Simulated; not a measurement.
# WSe: a scan of the volume, part 2 of 2

The task, for WSe: follow the energy without spin against volume.

DFT r2SCAN+U, scalar-relativistic, plane waves, PAW.

### 5 V/V0 = 0.96, start: no spin polarisation

The input, input.yaml:

```yaml
crystal:
  lattice:
    - [3.4892950226, 0.0, 0.0]
    - [0.0, 3.4892950226, 0.0]
    - [0.0, 0.0, 3.4892950226]
  atoms:
    - { symbol: W, position: [0.0, 0.0, 0.0] }
    - { symbol: Se, position: [0.5, 0.5, 0.5] }
basis:
  ecutwfc: 500
kpoints:
  mp_grid: { grid: [12, 12, 12] }
hamiltonian:
  xc: r2scan
  hubbard: { sites: [{ species: W, l: d, u_eff: 6.2 }] }
scf:
  occupations: { method: gaussian, width: 0.1 }
output:
  forces: true
  stress: true
  eigenvalues: true
```

Command:

```console
$ dft run input.yaml --threads 1 --pin off --max-ram 2560MiB --backend cpu --events-out ev --progress --plain --runs-dir out
```

The program printed, shortened:

```text
[...]
SCF converged after 15 iterations
Free energy (F): -15867.795295 eV
[...]
E sigma→0 (E₀):  -15867.795291 eV
Entropy (-TS):   -0.000008 eV (-0.004 meV/atom)
Fermi energy:    13.334940 eV
[...]
--- Forces (eV/Å), atoms counted from 1 ---
  atom   1  W     -0.00000000     0.00000000     0.00000000
  atom   2  Se     0.00000000    -0.00000000     0.00000000
[...]
--- Stress (GPa, compression-positive) ---
       -6.176450       0.000000       0.000000
        0.000000      -6.176450       0.000000
        0.000000      -0.000000      -6.176450
  P = ⅓ Tr σ = -6.1765 GPa (-61.765 kbar)
--- Band table (eV; the first three rows and the last of 84) ---
  k-point 0: bands = ["-62.7033", "-34.7943", "-34.7943", "-34.7943", "-34.7934", "-34.7934", "-26.2275", "-26.2275", "-26.2275", "-1.3421", "8.1111", "8.1111", "11.9480", "11.9480", "11.9480", "13.4827", "16.9610", "16.9610", "16.9610"]
[...]
Occupation matrices written to <dir>
```

It took 34 s on 1 thread of Intel Xeon at 2.50GHz (Skylake/Cascade Lake), shared host; peak memory 0.53 GiB.

Read-out: -7933.8976 eV/atom at zero smearing, pressure -6.18 GPa and a gap of 0.32 eV on the mesh.

### 6 V/V0 = 1.04, start: no spin polarisation

Changes to input.yaml since step 5:

```diff
@@ -2,5 +2,5 @@
   lattice:
-    - [3.4892950226, 0.0, 0.0]
-    - [0.0, 3.4892950226, 0.0]
-    - [0.0, 0.0, 3.4892950226]
+    - [3.5836456459, 0.0, 0.0]
+    - [0.0, 3.5836456459, 0.0]
+    - [0.0, 0.0, 3.5836456459]
   atoms:
@@ -21 +21,5 @@
   eigenvalues: true
+  write_density: true
+  write_potential: true
+  elf: true
+  volumetric_format: npy
```

Command:

```console
$ dft run input.yaml --threads 1 --pin off --max-ram 2560MiB --backend cpu --events-out ev --progress --plain --runs-dir out
```

The program printed, shortened:

```text
Warning: RAYON_NUM_THREADS=1 ignored (pool sized by the plan → 1); use --threads N
W: projections on atomic orbitals take those of the free atom [Kr 4d10 4f14] 5s2 5p6 5d4 6s2, of charge +0.00 (hamiltonian.pseudopotentials.projection_atoms); the dataset's partial waves leave at most 6.5e-5 of an orbital's norm unspanned inside its sphere
Se: projections on atomic orbitals take those of the free atom [Ar] 3d10 4s2 4p4, of charge +0.00 (hamiltonian.pseudopotentials.projection_atoms); the dataset's partial waves leave at most 2.3e-6 of an orbital's norm unspanned inside its sphere
[...]
[... 4 set-up lines as earlier in the session ...]
[...]
Crystal: 2 atoms, lattice volume = 46.023 Å³
[...]
SCF iter   7: F=-15867.611002 eV  HF=-15867.611002 eV  |F-HF|=6.93e-8  |Δ(HF+E_count)|=   2.95e-6  Δρ=1.71e-5  dr2=8.51e-8  dr2_τ=6.28e-9  ethr=3.33e-10  ⟨swp⟩=10.9  Hψ=13426  notcnv=0
[...]
The result is that of the SCF that stage 1 started: 3.8 eV lower in free energy than the state whose close was followed first; 16 iterations were spent on what was left
SCF converged after 7 iterations
Free energy (F): -15867.611002 eV
[...]
E sigma→0 (E₀):  -15867.610945 eV
Entropy (-TS):   -0.000114 eV (-0.057 meV/atom)
Fermi energy:    11.817847 eV
[...]
--- Forces (eV/Å), atoms counted from 1 ---
  atom   1  W     -0.00000000     0.00000000     0.00000000
  atom   2  Se     0.00000000     0.00000000     0.00000000
[...]
--- Stress (GPa, compression-positive) ---
      -10.164903       0.000000       0.000000
       -0.000000     -10.164903       0.000000
        0.000000       0.000000     -10.164903
  P = ⅓ Tr σ = -10.1649 GPa (-101.649 kbar)
--- Band table (eV; the first three rows and the last of 84) ---
[... band rows left out ...]
[...]
Occupation matrices written to <dir>
```

Run time: 2 min. Hardware: 1 thread of Intel Xeon at 2.50GHz (Skylake/Cascade Lake), shared host; peak memory 0.59 GiB.

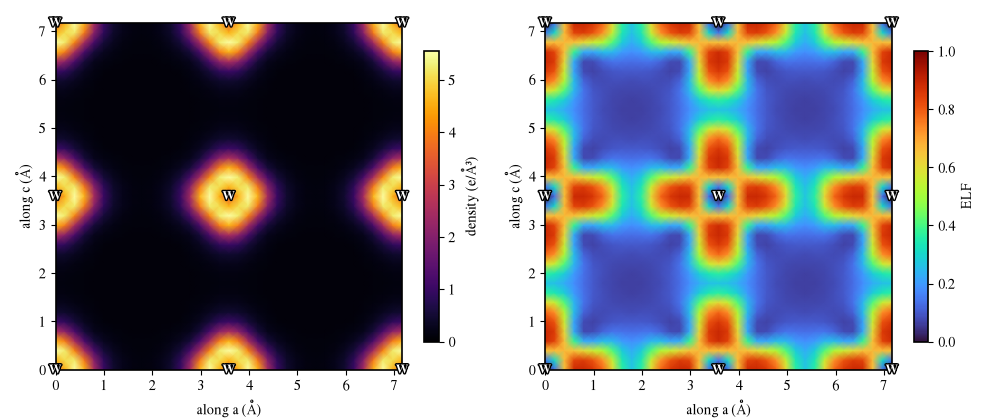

Density (left) and ELF (right) in a lattice plane of the grid's cell (edges 3.58 and 3.58 Å, at 0.000 of the third edge), which holds W. Only atoms in the plane are labelled. Both are smooth fields of the valence electrons: close to the nuclei they are not physical.

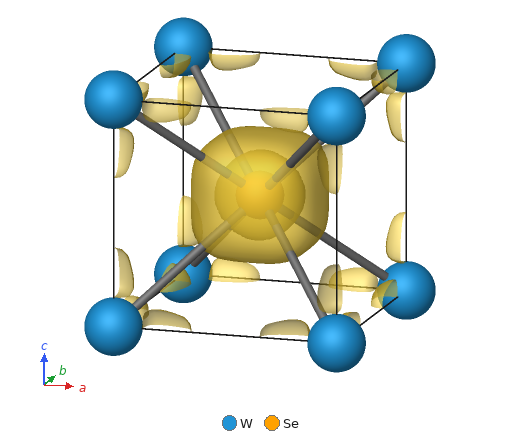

Surface of ELF = 0.75, drawn in one cell.

Outside the cores ELF peaks at 0.81 in the shell around Se, 0.9 Å from Se.

Result: -7933.8055 eV/atom at zero smearing, pressure -10.16 GPa and no gap on the mesh. The log warns that the count of filled bands differs between k-points.

### 7 V/V0 = 1.1, start: no spin polarisation

Changes to input.yaml since step 6:

```diff
@@ -2,5 +2,5 @@
   lattice:
-    - [3.5836456459, 0.0, 0.0]
-    - [0.0, 3.5836456459, 0.0]
-    - [0.0, 0.0, 3.5836456459]
+    - [3.6512775059, 0.0, 0.0]
+    - [0.0, 3.6512775059, 0.0]
+    - [0.0, 0.0, 3.6512775059]
   atoms:
@@ -21,5 +21 @@
   eigenvalues: true
-  write_density: true
-  write_potential: true
-  elf: true
-  volumetric_format: npy
```

Command:

```console
$ dft run input.yaml --threads 1 --pin off --max-ram 2560MiB --backend cpu --events-out ev --progress --plain --runs-dir out
```

The program printed, shortened:

```text
Warning: RAYON_NUM_THREADS=1 ignored (pool sized by the plan → 1); use --threads N
W: projections on atomic orbitals take those of the free atom [Kr 4d10 4f14] 5s2 5p6 5d4 6s2, of charge +0.00 (hamiltonian.pseudopotentials.projection_atoms); the dataset's partial waves leave at most 6.5e-5 of an orbital's norm unspanned inside its sphere
Se: projections on atomic orbitals take those of the free atom [Ar] 3d10 4s2 4p4, of charge +0.00 (hamiltonian.pseudopotentials.projection_atoms); the dataset's partial waves leave at most 2.3e-6 of an orbital's norm unspanned inside its sphere
[...]
[... 4 set-up lines as earlier in the session ...]
[...]
Crystal: 2 atoms, lattice volume = 48.678 Å³
[...]
The result is that of the SCF that stage 1 started: 4.1 eV lower in free energy than the state whose close was followed first; 13 iterations were spent on what was left
SCF converged after 7 iterations
Free energy (F): -15867.425831 eV
[...]
E sigma→0 (E₀):  -15867.425769 eV
Entropy (-TS):   -0.000124 eV (-0.062 meV/atom)
Fermi energy:    10.917985 eV
[...]
--- Forces (eV/Å), atoms counted from 1 ---
  atom   1  W     -0.00000000     0.00000000     0.00000000
  atom   2  Se     0.00000000    -0.00000000    -0.00000000
[...]
--- Stress (GPa, compression-positive) ---
      -12.052716       0.000000      -0.000000
        0.000000     -12.052716       0.000000
        0.000000       0.000000     -12.052716
  P = ⅓ Tr σ = -12.0527 GPa (-120.527 kbar)
--- Band table (eV; the first three rows and the last of 84) ---
  k-point 0: bands = ["-65.2447", "-36.8383", "-36.8383", "-36.8383", "-36.8374", "-36.8374", "-28.7529", "-28.7529", "-28.7529", "-2.7585", "6.1407", "6.1407", "9.8481", "9.8481", "9.8481", "10.4768", "14.6067", "14.6067", "14.6067"]
[...]
Occupation matrices written to <dir>
```

It took 1.9 min on 1 thread of Intel Xeon at 2.50GHz (Skylake/Cascade Lake), shared host; peak memory 0.55 GiB.

This run gives -7933.7129 eV/atom at zero smearing, pressure -12.05 GPa and no gap on the mesh. The log warns that the count of filled bands differs between k-points.

### 8 V/V0 = 1.18, start: no spin polarisation

Changes to input.yaml since step 7:

```diff
@@ -2,5 +2,5 @@
   lattice:
-    - [3.6512775059, 0.0, 0.0]
-    - [0.0, 3.6512775059, 0.0]
-    - [0.0, 0.0, 3.6512775059]
+    - [3.7377301953, 0.0, 0.0]
+    - [0.0, 3.7377301953, 0.0]
+    - [0.0, 0.0, 3.7377301953]
   atoms:
```

Command:

```console
$ dft run input.yaml --threads 1 --pin off --max-ram 2560MiB --backend cpu --events-out ev --progress --plain --runs-dir out
```

The program printed, shortened:

```text
Warning: RAYON_NUM_THREADS=1 ignored (pool sized by the plan → 1); use --threads N
W: projections on atomic orbitals take those of the free atom [Kr 4d10 4f14] 5s2 5p6 5d4 6s2, of charge +0.00 (hamiltonian.pseudopotentials.projection_atoms); the dataset's partial waves leave at most 6.5e-5 of an orbital's norm unspanned inside its sphere
Se: projections on atomic orbitals take those of the free atom [Ar] 3d10 4s2 4p4, of charge +0.00 (hamiltonian.pseudopotentials.projection_atoms); the dataset's partial waves leave at most 2.3e-6 of an orbital's norm unspanned inside its sphere
[...]
[... 4 set-up lines as earlier in the session ...]
[...]
Crystal: 2 atoms, lattice volume = 52.218 Å³
[...]
SCF iter   8: F=-15867.140992 eV  HF=-15867.140992 eV  |F-HF|=2.34e-9  |Δ(HF+E_count)|=   1.46e-7  Δρ=2.10e-6  dr2=1.55e-9  dr2_τ=1.22e-10  ethr=3.33e-10  ⟨swp⟩=8.3  Hψ=8412  notcnv=0
[...]
The result is that of the SCF that stage 1 started: 4.4 eV lower in free energy than the state whose close was followed first; 14 iterations were spent on what was left
SCF converged after 8 iterations
Free energy (F): -15867.140992 eV
[...]
E sigma→0 (E₀):  -15867.140905 eV
Entropy (-TS):   -0.000174 eV (-0.087 meV/atom)
Fermi energy:    9.855433 eV
[...]
--- Forces (eV/Å), atoms counted from 1 ---
  atom   1  W     -0.00000000     0.00000000     0.00000000
  atom   2  Se     0.00000000     0.00000000     0.00000000
[...]
--- Stress (GPa, compression-positive) ---
      -13.569654       0.000000       0.000000
        0.000000     -13.569654       0.000000
        0.000000       0.000000     -13.569654
  P = ⅓ Tr σ = -13.5697 GPa (-135.697 kbar)
--- Band table (eV; the first three rows and the last of 84) ---
[... band rows left out ...]
[...]
Occupation matrices written to <dir>
```

It took 2.1 min on 1 thread of Intel Xeon at 2.50GHz (Skylake/Cascade Lake), shared host; peak memory 0.62 GiB.

This run gives -7933.5705 eV/atom at zero smearing, pressure -13.57 GPa and no gap on the mesh. The log warns that the count of filled bands differs between k-points.

### 9 Summary: the volume

The cell is scaled evenly at fixed fractional positions; V0 is the volume of the base cell. Start: no spin polarisation.

```
V/V0  energy above the lowest (meV/atom)  pressure (GPa)
0.80                                54.6            11.1
0.86                                0.00             2.6
0.92                                4.20            -3.3
0.96                                30.7            -6.2
1.00                                71.3            -8.4
1.04                                 123           -10.2
1.10                                 215           -12.1
1.18                                 358           -13.6
```

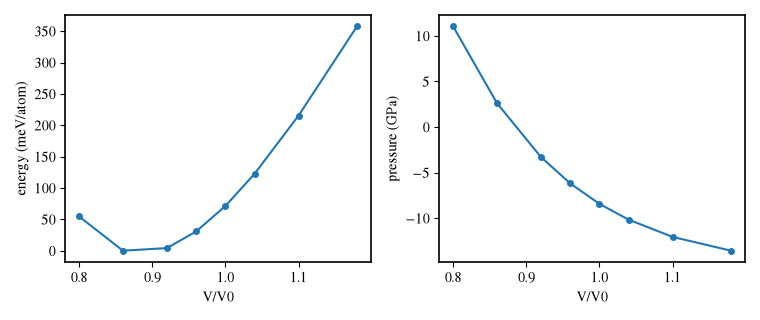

Energy above the lowest point and pressure against volume.

### 10 What came out

This closing draws on all 2 parts.

| quantity | value |
| --- | --- |
| lowest point, start “no spin polarisation” | V/V0 = 0.86 |

In words: For the start “no spin polarisation” the lowest point lies at V/V0 = 0.86. The pressure passes through zero near V/V0 = 0.887, about 19.62 Å³/atom. The base cell is magnetic, so this curve without spin is not the ground state's. Spin-orbit coupling is left out, which matters for the bands of W.
